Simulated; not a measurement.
# Ba₆Li₂Ti₈O₂₄: geometry relaxation (part 1 of 2)

Ba₆Li₂Ti₈O₂₄ (defect cell, 40 atoms in the cell), computed with DFT, PBEsol, PAW, plane waves.

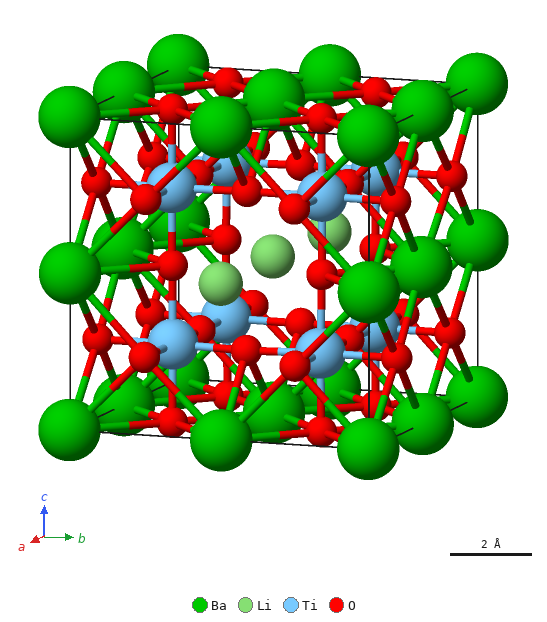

*The structure as given in the input (ball-and-stick view of the cell of the calculation, seen slightly off an axis). An atom can appear more than once, as a periodic image.*

Input file:
```yaml
crystal:
  lattice:
    - [7.940420, 0.000000, 0.000000]
    - [0.000000, 7.940420, 0.000000]
    - [0.000000, 0.000000, 7.940420]
  atoms:
    - { symbol: Ba, position: [0.002376, 0.998347, 0.001589] }
    - { symbol: Ba, position: [0.999902, 0.999564, 0.501901] }
    - { symbol: Ba, position: [0.002577, 0.506498, 0.999249] }
    - { symbol: Ba, position: [0.500464, 0.998068, 0.997791] }
    - { symbol: Ba, position: [0.502364, 0.994234, 0.499025] }
    - { symbol: Ba, position: [0.503599, 0.501507, 0.004584] }
    - { symbol: Li, position: [0.999641, 0.503756, 0.498932] }
    - { symbol: Li, position: [0.499958, 0.496195, 0.502725] }
    - { symbol: Ti, position: [0.252415, 0.250033, 0.249922] }
    - { symbol: Ti, position: [0.252078, 0.254065, 0.748396] }
    - { symbol: Ti, position: [0.251185, 0.747151, 0.248442] }
    - { symbol: Ti, position: [0.250842, 0.752015, 0.749822] }
    - { symbol: Ti, position: [0.750232, 0.253014, 0.249751] }
    - { symbol: Ti, position: [0.748552, 0.247980, 0.748758] }
    - { symbol: Ti, position: [0.756203, 0.748552, 0.251731] }
    - { symbol: Ti, position: [0.743933, 0.749812, 0.750475] }
    - { symbol: O, position: [0.248659, 0.254564, 0.000597] }
    - { symbol: O, position: [0.244818, 0.246238, 0.499382] }
    - { symbol: O, position: [0.250303, 0.750615, 0.999363] }
    - { symbol: O, position: [0.250603, 0.747857, 0.500684] }
    - { symbol: O, position: [0.752762, 0.251887, 0.000135] }
    - { symbol: O, position: [0.746262, 0.249368, 0.500018] }
    - { symbol: O, position: [0.751407, 0.750231, 0.999916] }
    - { symbol: O, position: [0.750138, 0.751742, 0.501999] }
    - { symbol: O, position: [0.998315, 0.247426, 0.247958] }
    - { symbol: O, position: [0.001533, 0.253647, 0.753212] }
    - { symbol: O, position: [0.000656, 0.752590, 0.250858] }
    - { symbol: O, position: [0.002537, 0.750939, 0.752827] }
    - { symbol: O, position: [0.498125, 0.251638, 0.250373] }
    - { symbol: O, position: [0.503074, 0.245841, 0.747811] }
    - { symbol: O, position: [0.500004, 0.750267, 0.251273] }
    - { symbol: O, position: [0.502050, 0.749358, 0.748259] }
    - { symbol: O, position: [0.251604, 0.998443, 0.247323] }
    - { symbol: O, position: [0.246116, 0.003039, 0.747373] }
    - { symbol: O, position: [0.250079, 0.498900, 0.247482] }
    - { symbol: O, position: [0.243945, 0.497671, 0.751602] }
    - { symbol: O, position: [0.747890, 0.001220, 0.249689] }
    - { symbol: O, position: [0.750004, 0.998132, 0.750284] }
    - { symbol: O, position: [0.754209, 0.500596, 0.244483] }
    - { symbol: O, position: [0.752026, 0.502430, 0.752637] }
  symmetry: { detect: false }
kpoints:
  mp_grid: { grid: [1, 1, 1], shift: [0.25, 0.25, 0.25] }
hamiltonian:
  xc: pbesol
scf:
  occupations: { method: fermi_dirac, width: 0.01 }
relax:
  f_tol: 0.03
  max_steps: 80
  escape_saddle: false
  adjacent_minimum: "off"
output:
  forces: true
  eigenvalues: true
  populations: true
```

Machine: 1 × NVIDIA H100 80GB HBM3, 4 threads of AMD EPYC, 45 GiB of memory available, shared host.

Launch command:
```bash
dft run in.yaml --threads 4 --pin off --max-ram 42750MiB --runs-dir r --events-out ev --progress --plain --backend cuda --devices 0, --max-vram 37GiB
```

Output:
```
Pseudopotentials: kind: paw
Functional definition: PBEsol
  exchange = pbesol_x
  correlation = pbesol_c
Crystal: 40 atoms, lattice volume = 500.646 Å³
Basis set: ecut = 420 eV, 9795 PW (Γ), exchange–correlation on 108×108×108 points (8 copies of the dense FFT grid, shifted against one another)
Bands: 193, of which v1, the nominal top of the filled ones, is band 153 counted from 1 (152 counted from 0)
Symmetry: 1 space group operations
k-points: 1
Non-local potential: Ba, projectors of the file, l = 0: 3, l = 1: 2, l = 2: 2, l = 3: 2
Non-local potential: Li, projectors of the file, l = 0: 3, l = 1: 2, l = 2: 1
Non-local potential: Ti, projectors of the file, l = 0: 3, l = 1: 2, l = 2: 3, l = 3: 1
Non-local potential: O, projectors of the file, l = 0: 2, l = 1: 2, l = 2: 1
PAW form: soft (Blöchl's): semilocal exchange-correlation on the pseudo side does not see the compensation charge
PAW frozen core: Ba, regenerated for the run's functional, and the local potential with it (the file was generated under x = pbe(κ = 0.804, μ = 0.2195149727645171), c = pbe(β = 0.06672455060314922))
PAW frozen core: Ti, regenerated for the run's functional, and the local potential with it (the file was generated under x = pbe(κ = 0.804, μ = 0.2195149727645171), c = pbe(β = 0.06672455060314922))
PAW frozen core: O, regenerated for the run's functional, and the local potential with it (the file was generated under x = pbe(κ = 0.804, μ = 0.2195149727645171), c = pbe(β = 0.06672455060314922))
PAW one-centre angular grid: Ba, 194 points (default); XC on 64 Gauss nodes
PAW one-centre angular grid: Li, 110 points (default); XC on 64 Gauss nodes
PAW one-centre angular grid: Ti, 590 points (default); XC on 64 Gauss nodes
PAW one-centre angular grid: O, 110 points (default); XC on 64 Gauss nodes
Initial density: superposition of atomic densities (neutral atoms: chi_scale 0, normalization atom), corrected by the library's trained network
Initial wavefunctions: pseudopotential atomic-orbital guess
Functional: x = pbesol(κ = 0.804, μ = 0.12345679012345678), c = pbesol(β = 0.046)
SCF iter   1: F=—  HF=-68890.266158 eV  |F-HF|=—  |Δ(HF+E_count)|=         —  Δρ=2.59e-2  dr2=3.51e0  ethr=1.77e-3  ⟨swp⟩=6.0  Hψ=790  notcnv=0  defer=2
preconditioner: auto → LDOS  [insulator: Δε(μ)=0.070 eV  Ē_g=11.293 eV  σ=0.010 eV  W_gap=0.94  n_scr=146 (ndim 8)  ℏωp=25.6 eV  f_vac=0.031  D(μ)=12.77/eV (n_scr^D=80)  ε∞_Penn≈6.1  β→1.0]
SCF iter   2: F=—  HF=-68891.891634 eV  |F-HF|=—  |Δ(HF+E_count)|=    1.63e0  Δρ=4.55e-2  dr2=1.14e1  ethr=1.15e-3  ⟨swp⟩=3.0  Hψ=378  notcnv=0  defer=33  recentre
SCF iter   3: F=—  HF=-68889.820253 eV  |F-HF|=—  |Δ(HF+E_count)|=    2.07e0  Δρ=1.09e-2  dr2=6.11e-1  ethr=1.15e-3  ⟨swp⟩=3.0  Hψ=325  notcnv=0  defer=33
SCF iter   4: F=—  HF=-68889.737219 eV  |F-HF|=—  |Δ(HF+E_count)|=   8.30e-2  Δρ=4.49e-3  dr2=1.32e-1  ethr=2.00e-4  ⟨swp⟩=2.0  Hψ=228  notcnv=0  defer=33
SCF iter   5: F=—  HF=-68889.731421 eV  |F-HF|=—  |Δ(HF+E_count)|=   5.80e-3  Δρ=3.06e-3  dr2=6.43e-2  ethr=4.32e-5  ⟨swp⟩=2.0  Hψ=320  notcnv=0  defer=33
SCF iter   6: F=—  HF=-68889.731170 eV  |F-HF|=—  |Δ(HF+E_count)|=   2.51e-4  Δρ=2.32e-3  dr2=4.43e-2  ethr=2.10e-5  ⟨swp⟩=2.0  Hψ=166  notcnv=0  defer=33
SCF iter   7: F=—  HF=-68889.730619 eV  |F-HF|=—  |Δ(HF+E_count)|=   5.50e-4  Δρ=1.73e-3  dr2=2.44e-2  ethr=1.45e-5  ⟨swp⟩=2.0  Hψ=166  notcnv=0  defer=33
SCF iter   8: F=—  HF=-68889.730836 eV  |F-HF|=—  |Δ(HF+E_count)|=   2.16e-4  Δρ=1.30e-3  dr2=1.41e-2  ethr=7.98e-6  ⟨swp⟩=2.0  Hψ=234  notcnv=0  defer=33
SCF iter   9: F=—  HF=-68889.724501 eV  |F-HF|=—  |Δ(HF+E_count)|=   6.33e-3  Δρ=7.17e-4  dr2=3.81e-3  ethr=4.60e-6  ⟨swp⟩=2.0  Hψ=199  notcnv=0  defer=33
SCF iter  10: F=—  HF=-68889.724316 eV  |F-HF|=—  |Δ(HF+E_count)|=   1.85e-4  Δρ=4.81e-4  dr2=1.90e-3  ethr=1.24e-6  ⟨swp⟩=2.0  Hψ=229  notcnv=0  defer=33
SCF iter  11: F=—  HF=-68889.724317 eV  |F-HF|=—  |Δ(HF+E_count)|=   1.40e-6  Δρ=3.36e-4  dr2=8.00e-4  ethr=6.22e-7  ⟨swp⟩=2.0  Hψ=230  notcnv=0  defer=33
SCF iter  12: F=—  HF=-68889.724294 eV  |F-HF|=—  |Δ(HF+E_count)|=   2.32e-5  Δρ=2.51e-4  dr2=4.62e-4  ethr=2.61e-7  ⟨swp⟩=2.0  Hψ=320  notcnv=0  defer=33
SCF iter  13: F=—  HF=-68889.724281 eV  |F-HF|=—  |Δ(HF+E_count)|=   1.28e-5  Δρ=2.20e-4  dr2=3.33e-4  ethr=1.51e-7  ⟨swp⟩=2.0  Hψ=165  notcnv=0  defer=33
SCF iter  14: F=—  HF=-68889.724270 eV  |F-HF|=—  |Δ(HF+E_count)|=   1.10e-5  Δρ=1.87e-4  dr2=2.53e-4  ethr=1.09e-7  ⟨swp⟩=2.0  Hψ=161  notcnv=0  defer=33
SCF iter  15: F=—  HF=-68889.724249 eV  |F-HF|=—  |Δ(HF+E_count)|=   2.13e-5  Δρ=1.43e-4  dr2=1.49e-4  ethr=8.28e-8  ⟨swp⟩=1.0  Hψ=160  notcnv=0  defer=33
SCF iter  16: F=—  HF=-68889.724241 eV  |F-HF|=—  |Δ(HF+E_count)|=   7.38e-6  Δρ=1.02e-4  dr2=6.92e-5  ethr=4.86e-8  ⟨swp⟩=2.0  Hψ=164  notcnv=0  defer=33
SCF iter  17: F=—  HF=-68889.724239 eV  |F-HF|=—  |Δ(HF+E_count)|=   2.30e-6  Δρ=8.16e-5  dr2=5.30e-5  ethr=2.26e-8  ⟨swp⟩=2.0  Hψ=281  notcnv=0  defer=33
SCF iter  18: F=—  HF=-68889.724237 eV  |F-HF|=—  |Δ(HF+E_count)|=   2.11e-6  Δρ=6.42e-5  dr2=3.11e-5  ethr=1.73e-8  ⟨swp⟩=2.0  Hψ=197  notcnv=0  defer=33
SCF iter  19: F=-68889.724217 eV  HF=-68889.724237 eV  |F-HF|=2.04e-5  |Δ(HF+E_count)|=   6.87e-8  Δρ=5.40e-5  dr2=2.24e-5  ethr=7.35e-9  ⟨swp⟩=11.0  Hψ=871  notcnv=0
SCF 1 converged in 19 iterations: F = -68889.724217 eV  dr2 = 2.24e-5
relax step   1: F+E_penalty+E_count = -68889.72421650 eV  Δ(F+E_penalty+E_count) = +0.000e0 eV  max|allowed force component| = 1.115e0 eV/Å  Δτ_max = 0.0000 Å  (19 SCF iters, dr2 threshold 2.25e-5 eV, accepted)
Initial density: handed on by an earlier stage of this run
Initial wavefunctions: those handed on with the density
preconditioner: auto → Resta (q_TF=auto, 2.513 Å⁻¹)  ε∞=6.0  [insulator: Δε(μ)=0.335 eV  Ē_g=11.459 eV  σ=0.010 eV  W_gap=1.00  n_scr=146 (ndim 8)  ℏωp=25.6 eV  f_vac=0.027  D(μ)=0.00/eV (n_scr^D=0)  ε∞_Penn≈6.0]
preconditioner: auto → LDOS  [insulator: Δε(μ)=0.036 eV  Ē_g=11.462 eV  σ=0.010 eV  W_gap=0.71  n_scr=146 (ndim 8)  ℏωp=25.6 eV  f_vac=0.028  D(μ)=52.07/eV (n_scr^D=738)  ε∞_Penn≈6.0  β→1.0]
relax step   2: F+E_penalty+E_count = -68889.80911167 eV  Δ(F+E_penalty+E_count) = -8.490e-2 eV  max|allowed force component| = 1.038e0 eV/Å  Δτ_max = 0.1982 Å  (20 SCF iters, dr2 threshold 7.77e-5 eV, accepted)
preconditioner: auto → Resta (q_TF=auto, 2.513 Å⁻¹)  ε∞=6.0  [insulator: Δε(μ)=0.154 eV  Ē_g=11.455 eV  σ=0.010 eV  W_gap=1.00  n_scr=146 (ndim 8)  ℏωp=25.6 eV  f_vac=0.026  D(μ)=0.21/eV (n_scr^D=0)  ε∞_Penn≈6.0]
relax step   3: F+E_penalty+E_count = -68890.09536402 eV  Δ(F+E_penalty+E_count) = -2.863e-1 eV  max|allowed force component| = 3.705e-1 eV/Å  Δτ_max = 0.1129 Å  (16 SCF iters, dr2 threshold 6.73e-5 eV, accepted)
preconditioner: auto → LDOS  [insulator: Δε(μ)=0.056 eV  Ē_g=11.456 eV  σ=0.010 eV  W_gap=0.89  n_scr=146 (ndim 8)  ℏωp=25.6 eV  f_vac=0.024  D(μ)=22.36/eV (n_scr^D=178)  ε∞_Penn≈6.0  β→1.0]
relax step   4: F+E_penalty+E_count = -68890.15614134 eV  Δ(F+E_penalty+E_count) = -6.078e-2 eV  max|allowed force component| = 1.785e-1 eV/Å  Δτ_max = 0.0405 Å  (17 SCF iters, dr2 threshold 1.75e-5 eV, accepted)
preconditioner: auto → LDOS  [metal: Δε(μ)=0.013 eV  Ē_g=11.459 eV  σ=0.010 eV  W_gap=0.32  n_scr=146 (ndim 8)  ℏωp=25.6 eV  f_vac=0.024  D(μ)=96.87/eV (n_scr^D=1742)  β→1.0]
relax step   5: F+E_penalty+E_count = -68890.17359979 eV  Δ(F+E_penalty+E_count) = -1.746e-2 eV  max|allowed force component| = 9.366e-2 eV/Å  Δτ_max = 0.0910 Å  (16 SCF iters, dr2 threshold 4.06e-6 eV, accepted)
preconditioner: auto → LDOS  [metal: Δε(μ)=0.010 eV  Ē_g=11.461 eV  σ=0.010 eV  W_gap=0.24  n_scr=146 (ndim 8)  ℏωp=25.6 eV  f_vac=0.024  D(μ)=98.72/eV (n_scr^D=1790)  β→1.0]
relax step   6: F+E_penalty+E_count = -68890.21585835 eV  Δ(F+E_penalty+E_count) = -4.226e-2 eV  max|allowed force component| = 2.350e-1 eV/Å  Δτ_max = 0.1954 Å  (17 SCF iters, dr2 threshold 2.04e-6 eV, accepted)
preconditioner: auto → LDOS  [metal: Δε(μ)=0.009 eV  Ē_g=11.461 eV  σ=0.010 eV  W_gap=0.21  n_scr=146 (ndim 8)  ℏωp=25.6 eV  f_vac=0.027  D(μ)=97.75/eV (n_scr^D=1790)  β→1.0]
relax step   7: F+E_penalty+E_count = -68890.28975826 eV  Δ(F+E_penalty+E_count) = -7.390e-2 eV  max|allowed force component| = 3.524e-1 eV/Å  Δτ_max = 0.1916 Å  (13 SCF iters, dr2 threshold 1.52e-5 eV, accepted)
preconditioner: auto → LDOS  [metal: Δε(μ)=0.014 eV  Ē_g=11.460 eV  σ=0.010 eV  W_gap=0.34  n_scr=146 (ndim 8)  ℏωp=25.6 eV  f_vac=0.030  D(μ)=89.61/eV (n_scr^D=1550)  β→1.0]
relax step   8: F+E_penalty+E_count = -68890.38986675 eV  Δ(F+E_penalty+E_count) = -1.001e-1 eV  max|allowed force component| = 3.365e-1 eV/Å  Δτ_max = 0.1942 Å  (12 SCF iters, dr2 threshold 1.00e-4 eV, accepted)
preconditioner: auto → LDOS  [metal: Δε(μ)=0.013 eV  Ē_g=11.458 eV  σ=0.010 eV  W_gap=0.32  n_scr=146 (ndim 8)  ℏωp=25.6 eV  f_vac=0.032  D(μ)=90.19/eV (n_scr^D=1574)  β→1.0]
relax step   9: F+E_penalty+E_count = -68890.50023485 eV  Δ(F+E_penalty+E_count) = -1.104e-1 eV  max|allowed force component| = 3.713e-1 eV/Å  Δτ_max = 0.1950 Å  (12 SCF iters, dr2 threshold 1.00e-4 eV, accepted)
preconditioner: auto → LDOS  [metal: Δε(μ)=0.009 eV  Ē_g=11.457 eV  σ=0.010 eV  W_gap=0.22  n_scr=146 (ndim 8)  ℏωp=25.6 eV  f_vac=0.034  D(μ)=95.30/eV (n_scr^D=1742)  β→1.0]
relax step  10: F+E_penalty+E_count = -68890.61648919 eV  Δ(F+E_penalty+E_count) = -1.163e-1 eV  max|allowed force component| = 3.536e-1 eV/Å  Δτ_max = 0.1950 Å  (12 SCF iters, dr2 threshold 1.00e-4 eV, accepted)
preconditioner: auto → LDOS  [metal: Δε(μ)=0.018 eV  Ē_g=11.461 eV  σ=0.010 eV  W_gap=0.41  n_scr=146 (ndim 8)  ℏωp=25.6 eV  f_vac=0.037  D(μ)=83.15/eV (n_scr^D=1356)  β→1.0]
relax step  11: F+E_penalty+E_count = -68890.76211625 eV  Δ(F+E_penalty+E_count) = -1.456e-1 eV  max|allowed force component| = 2.964e-1 eV/Å  Δτ_max = 0.1953 Å  (12 SCF iters, dr2 threshold 1.00e-4 eV, accepted)
preconditioner: auto → LDOS  [metal: Δε(μ)=0.015 eV  Ē_g=11.472 eV  σ=0.010 eV  W_gap=0.36  n_scr=146 (ndim 8)  ℏωp=25.6 eV  f_vac=0.039  D(μ)=87.79/eV (n_scr^D=1502)  β→1.0]
relax step  12: F+E_penalty+E_count = -68890.92671765 eV  Δ(F+E_penalty+E_count) = -1.646e-1 eV  max|allowed force component| = 2.917e-1 eV/Å  Δτ_max = 0.1964 Å  (15 SCF iters, dr2 threshold 6.17e-5 eV, accepted)
preconditioner: auto → LDOS  [metal: Δε(μ)=0.013 eV  Ē_g=11.492 eV  σ=0.010 eV  W_gap=0.32  n_scr=146 (ndim 8)  ℏωp=25.6 eV  f_vac=0.041  D(μ)=89.98/eV (n_scr^D=1550)  β→1.0]
relax step  13: F+E_penalty+E_count = -68891.07147295 eV  Δ(F+E_penalty+E_count) = -1.448e-1 eV  max|allowed force component| = 3.302e-1 eV/Å  Δτ_max = 0.1964 Å  (14 SCF iters, dr2 threshold 5.98e-5 eV, accepted)
preconditioner: auto → LDOS  [metal: Δε(μ)=0.010 eV  Ē_g=11.533 eV  σ=0.010 eV  W_gap=0.24  n_scr=146 (ndim 8)  ℏωp=25.6 eV  f_vac=0.043  D(μ)=94.37/eV (n_scr^D=1742)  β→1.0]
relax step  14: F+E_penalty+E_count = -68891.21470948 eV  Δ(F+E_penalty+E_count) = -1.432e-1 eV  max|allowed force component| = 2.173e-1 eV/Å  Δτ_max = 0.2000 Å  (14 SCF iters, dr2 threshold 1.00e-4 eV, accepted)
preconditioner: auto → LDOS  [metal: Δε(μ)=0.009 eV  Ē_g=11.595 eV  σ=0.010 eV  W_gap=0.23  n_scr=146 (ndim 8)  ℏωp=25.6 eV  f_vac=0.044  D(μ)=95.03/eV (n_scr^D=1742)  β→1.0]
relax step  15: F+E_penalty+E_count = -68891.29846218 eV  Δ(F+E_penalty+E_count) = -8.375e-2 eV  max|allowed force component| = 1.406e-1 eV/Å  Δτ_max = 0.2000 Å  (16 SCF iters, dr2 threshold 2.04e-5 eV, accepted)
preconditioner: auto → LDOS  [insulator: Δε(μ)=0.034 eV  Ē_g=11.630 eV  σ=0.010 eV  W_gap=0.69  n_scr=146 (ndim 8)  ℏωp=25.6 eV  f_vac=0.045  D(μ)=53.83/eV (n_scr^D=738)  ε∞_Penn≈5.8  β→1.0]
relax step  16: F+E_penalty+E_count = -68891.31555628 eV  Δ(F+E_penalty+E_count) = -1.709e-2 eV  max|allowed force component| = 7.459e-2 eV/Å  Δτ_max = 0.1480 Å  (16 SCF iters, dr2 threshold 8.29e-6 eV, accepted)
preconditioner: auto → LDOS  [metal: Δε(μ)=0.007 eV  Ē_g=11.633 eV  σ=0.010 eV  W_gap=0.16  n_scr=146 (ndim 8)  ℏωp=25.6 eV  f_vac=0.045  D(μ)=98.11/eV (n_scr^D=1790)  β→1.0]
```
